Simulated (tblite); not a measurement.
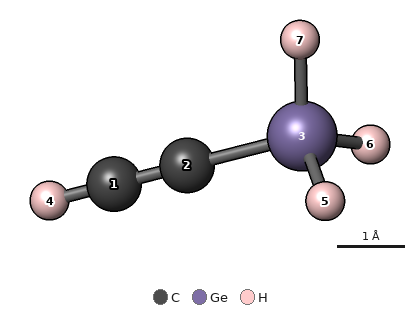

The starting structure (ball-and-stick view, seen at a tilt; atoms are numbered from 1 in the order of the input). Sticks mark near contacts. Bond lengths as drawn: C–C 1.20 Å, C–Ge 1.90 Å, C–H 1.07 Å and Ge–H 1.53 Å.

**Geometry relaxation of C2H4Ge**

- system: C2H4Ge, SMILES C#[C][GeH3]
- method: GFN1-xTB, R-SCC (tblite 0.8.0)

The geometry comes from this level: PBE0-D4/def2-TZVP.

**Input file (xtb_job.py)**
```python
import json
import numpy as np
from tblite.interface import Calculator
from tblite.interface import symbols_to_numbers
from scipy.optimize import minimize

geometry = """
C     -0.810400    -1.833500     0.129100
C     -0.318200    -0.736700     0.047700
Ge     0.458400     0.991600    -0.081000
H     -1.245800    -2.803700     0.201200
H      0.128400     1.576300    -1.459100
H     -0.127400     1.876400     1.025300
H      1.976100     0.861500     0.091000
"""
lines = [l.split() for l in geometry.strip().splitlines()]
symbols = [l[0] for l in lines]
numbers = np.array(symbols_to_numbers(symbols))
positions = np.array([l[1:4] for l in lines], float) / 0.52917721

calculator = Calculator("GFN1-xTB", numbers, positions, charge=0, uhf=0)
calculator.set("verbosity", 0)
last, frames, energies, grads = [None], [], [], []

def fun(x):
    calculator.update(x.reshape(-1, 3))
    last[0] = calculator.singlepoint(last[0])
    return float(last[0].get('energy')), last[0].get('gradient').ravel()

def show(x):
    e, g = fun(x)
    frames.append(x.reshape(-1, 3).tolist())
    energies.append(e)
    grads.append(g.reshape(-1, 3).tolist())
    print(f"{len(energies) - 1:4d} {e:16.9f} {np.abs(g).max():12.3e} {np.linalg.norm(g):12.3e}")

print("step      energy/Eh       max grad     grad norm")
show(positions.ravel())
opt = minimize(fun, positions.ravel(), jac=True, method="BFGS", callback=show, options={"gtol": 0.001, "maxiter": 200})
print("converged:", opt.success, "-", opt.message)
fun(opt.x)
result = last[0]
final = opt.x.reshape(-1, 3)
print("final geometry (angstrom)")
for s, p in zip(symbols, final * 0.529177210903):
    print(f"{s:<2} {p[0]:12.6f} {p[1]:12.6f} {p[2]:12.6f}")
print(f"Total energy: {result.get('energy') * 627.5095:.8f} kcal/mol")
eps = np.atleast_2d(result.get("orbital-energies")) * 27.211386
occ = np.atleast_2d(result.get("orbital-occupations"))
filled = occ.sum(axis=0) if eps.shape[0] == 1 else occ[0]
homo = np.nonzero(filled > 0.5)[0].max()
print("  MO   occupation   energy/eV")
for i in range(max(0, homo - 4), min(eps.shape[1], homo + 5)):
    print(f"{i + 1:4d} {filled[i]:10.4f} {eps[0, i]:12.4f}")
mu = result.get("dipole") * 2.541746
print(f"dipole: {np.linalg.norm(mu):.4f} D, components " + " ".join(f"{c:.4f}" for c in mu))
q = result.get("charges")
print("Charges:", " ".join(f"{s}{i + 1}={c:+.4f}" for i, (s, c) in enumerate(zip(symbols, q))))
out = {k: np.asarray(result.get(k)).tolist() for k in ("energy", "gradient", "charges", "dipole", "orbital-energies", "orbital-occupations")}
out.update(symbols=symbols, positions=(positions * 0.529177210903).tolist(), final=final.tolist(), frames=frames, step_energies=energies, grads=grads, success=bool(opt.success))
json.dump(out, open("results.json", "w"))
```

Command:
```bash
python xtb_job.py
```

**The program's output**
```
step      energy/Eh       max grad     grad norm
   0     -7.966984573    1.577e-02    3.664e-02
   1     -7.967560506    2.345e-02    4.012e-02
   2     -7.968480443    1.327e-02    2.216e-02
   3     -7.969006922    6.544e-03    8.240e-03
   4     -7.969064531    5.110e-03    6.676e-03
   5     -7.969148547    2.144e-03    3.118e-03
   6     -7.969170480    6.156e-04    1.023e-03
converged: True - Optimization terminated successfully.
final geometry (angstrom)
C     -0.808554    -1.829421     0.128813
C     -0.313162    -0.725632     0.046855
Ge     0.461167     0.997787    -0.081462
H     -1.242920    -2.797194     0.200718
H      0.140471     1.562796    -1.417247
H     -0.107510     1.853699     0.991115
H      1.931608     0.869864     0.085407
Total energy: -5000.73018339 kcal/mol
  MO   occupation   energy/eV
   4     2.0000     -13.4519
   5     2.0000     -13.4519
   6     2.0000     -13.3029
   7     2.0000     -12.8798
   8     2.0000     -12.8797
   9     0.0000      -7.0001
  10     0.0000      -6.9998
  11     0.0000      -6.1964
  12     0.0000      -6.1960
dipole: 0.5598 D, components -0.2285 -0.5096 0.0378
Charges: C1=-0.0080 C2=-0.0702 Ge3=+0.1064 H4=+0.0711 H5=-0.0331 H6=-0.0331 H7=-0.0331
```

**Trajectory as extended XYZ (Å, eV, eV/Å), 7 frames, from step=0 to step=6**
```
7
Properties=species:S:1:pos:R:3:forces:R:3 step=0 energy=-216.79269
C    -0.8104   -1.8335    0.1291   -0.3637  -0.8107   0.0603
C    -0.3182   -0.7367    0.0477    0.3552   0.7902  -0.0588
Ge    0.4584    0.9916   -0.0810    0.2256   0.5027  -0.0374
H    -1.2458   -2.8037    0.2012    0.0457   0.1025  -0.0076
H     0.1284    1.5763   -1.4591    0.1749  -0.2632   0.6796
H    -0.1274    1.8764    1.0253    0.3013  -0.4117  -0.5491
H     1.9761    0.8615    0.0910   -0.7389   0.0902  -0.0870
7
Properties=species:S:1:pos:R:3:forces:R:3 step=1 energy=-216.80837
C    -0.8141   -1.8418    0.1297    0.5413   1.2060  -0.0894
C    -0.3145   -0.7286    0.0471   -0.4212  -0.9396   0.0696
Ge    0.4607    0.9968   -0.0814    0.1861   0.4147  -0.0309
H    -1.2453   -2.8026    0.2011   -0.1022  -0.2271   0.0169
H     0.1302    1.5736   -1.4521    0.1516  -0.2085   0.5679
H    -0.1243    1.8722    1.0196    0.2574  -0.3328  -0.4604
H     1.9685    0.8624    0.0901   -0.6131   0.0872  -0.0737
7
Properties=species:S:1:pos:R:3:forces:R:3 step=2 energy=-216.83340
C    -0.8128   -1.8389    0.1295    0.3064   0.6824  -0.0505
C    -0.3150   -0.7295    0.0472   -0.1877  -0.4194   0.0310
Ge    0.4643    1.0047   -0.0820    0.0339   0.0757  -0.0057
H    -1.2458   -2.8036    0.2012   -0.0378  -0.0837   0.0062
H     0.1330    1.5695   -1.4414    0.1083  -0.1231   0.3776
H    -0.1195    1.8658    1.0110    0.1788  -0.2061  -0.3083
H     1.9569    0.8639    0.0887   -0.4019   0.0741  -0.0503
7
Properties=species:S:1:pos:R:3:forces:R:3 step=3 energy=-216.84772
C    -0.8105   -1.8338    0.1291    0.0270   0.0600  -0.0043
C    -0.3145   -0.7286    0.0471    0.0479   0.1057  -0.0080
Ge    0.4679    1.0127   -0.0826   -0.1511  -0.3365   0.0250
H    -1.2460   -2.8042    0.2012    0.0498   0.1116  -0.0083
H     0.1378    1.5633   -1.4238    0.0284   0.0147   0.0480
H    -0.1114    1.8557    0.9967    0.0377   0.0036  -0.0433
H     1.9380    0.8669    0.0864   -0.0397   0.0410  -0.0090
7
Properties=species:S:1:pos:R:3:forces:R:3 step=4 energy=-216.84929
C    -0.8100   -1.8327    0.1290    0.0029   0.0062  -0.0004
C    -0.3142   -0.7279    0.0470    0.0416   0.0915  -0.0069
Ge    0.4665    1.0096   -0.0823   -0.1181  -0.2628   0.0196
H    -1.2456   -2.8031    0.2012    0.0517   0.1157  -0.0086
H     0.1382    1.5632   -1.4227    0.0253   0.0119   0.0440
H    -0.1108    1.8554    0.9958    0.0338   0.0017  -0.0396
H     1.9369    0.8674    0.0863   -0.0371   0.0359  -0.0082
7
Properties=species:S:1:pos:R:3:forces:R:3 step=5 energy=-216.85158
C    -0.8091   -1.8307    0.1289   -0.0092  -0.0207   0.0016
C    -0.3135   -0.7264    0.0469    0.0062   0.0130  -0.0011
Ge    0.4635    1.0030   -0.0819   -0.0496  -0.1102   0.0082
H    -1.2442   -2.8001    0.2009    0.0356   0.0799  -0.0059
H     0.1394    1.5629   -1.4198    0.0152   0.0102   0.0232
H    -0.1090    1.8544    0.9933    0.0198   0.0047  -0.0214
H     1.9340    0.8687    0.0858   -0.0180   0.0231  -0.0046
7
Properties=species:S:1:pos:R:3:forces:R:3 step=6 energy=-216.85218
C    -0.8085   -1.8294    0.1288   -0.0103  -0.0232   0.0018
C    -0.3132   -0.7256    0.0469   -0.0139  -0.0316   0.0023
Ge    0.4612    0.9978   -0.0815    0.0033   0.0076  -0.0006
H    -1.2429   -2.7972    0.2007    0.0081   0.0185  -0.0013
H     0.1405    1.5628   -1.4172    0.0065   0.0091   0.0049
H    -0.1075    1.8537    0.9911    0.0075   0.0077  -0.0054
H     1.9316    0.8699    0.0854   -0.0011   0.0120  -0.0016
```

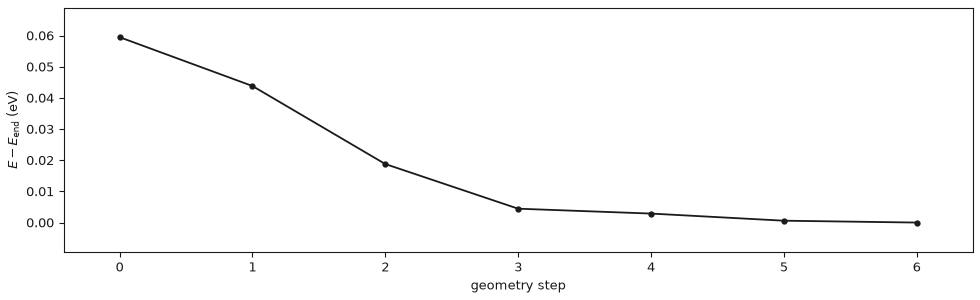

Progress of the relaxation, step by step (steps are counted from 0).

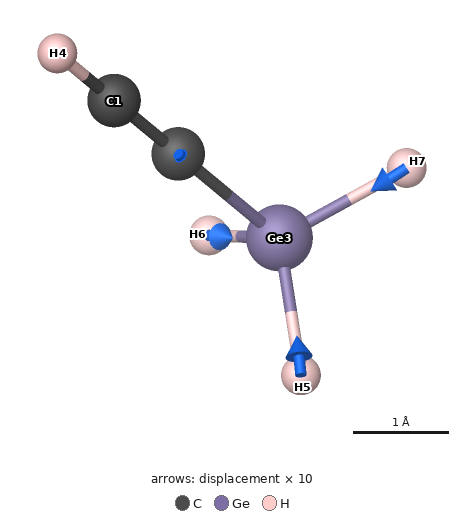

The starting structure with the displacements as blue arrows, magnified 10 times (ball-and-stick view, seen at a tilt). The two geometries are laid on each other by the best rigid fit. The largest moves after the best rigid fit, 0.046 Å, are those of H5, H6 and H7. By element the largest moves are H 0.046 Å, C 0.012 Å, Ge 0.007 Å. Distances before and after: Ge3–H5 1.533 → 1.485 Å, C1–C2 1.205 → 1.213 Å, C2–Ge3 1.899 → 1.894 Å. After 6 geometry steps the energy has fallen by 0.059 eV. The largest force component goes from 0.81 to 0.032 eV/Å. (Atoms are counted from 1 in the order of the input.)

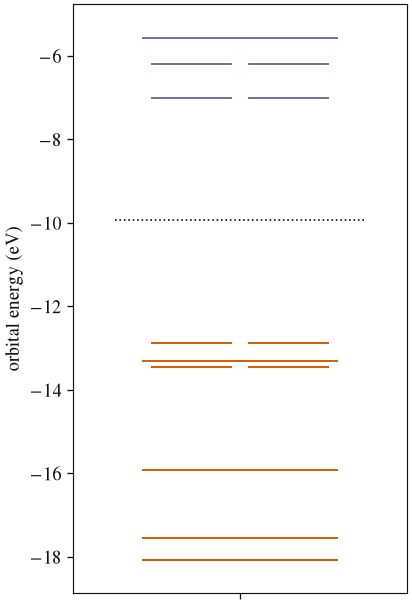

Orbital energies near the frontier; the dotted line parts filled from empty levels, and levels within 0.02 eV of each other stand side by side. Highest filled −12.88 eV, lowest empty −7.00 eV, 5.88 eV apart.

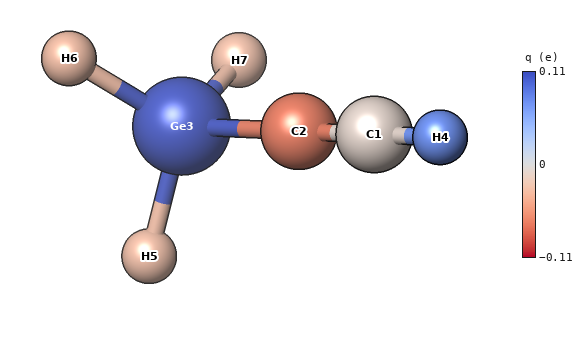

Mulliken charges, as the colour of each atom (ball-and-stick view, seen at a tilt; atoms are numbered from 1 in the order of the input). By element: C −0.07 to −0.01, Ge +0.11 and H −0.03 to +0.07 e.

**Results in brief**

| quantity | value |
| --- | --- |
| outcome | converged |
| total energy | −7.969170 hartree |
| basis functions | 25 |
| largest force | 0.035 eV/Å |
| HOMO | −12.88 eV |
| LUMO | −7.00 eV |
| dipole moment | 0.56 D |
| hardware | 1 thread of Intel Xeon (Granite Rapids), 64 GiB of memory available, shared host |
| peak memory | 0.11 GiB |

Cost: the tblite run behind this (7 atoms in its input) took 0.34 s of wall time on one thread of Intel Xeon 6975P-C (Granite Rapids). The machine was shared with other jobs.
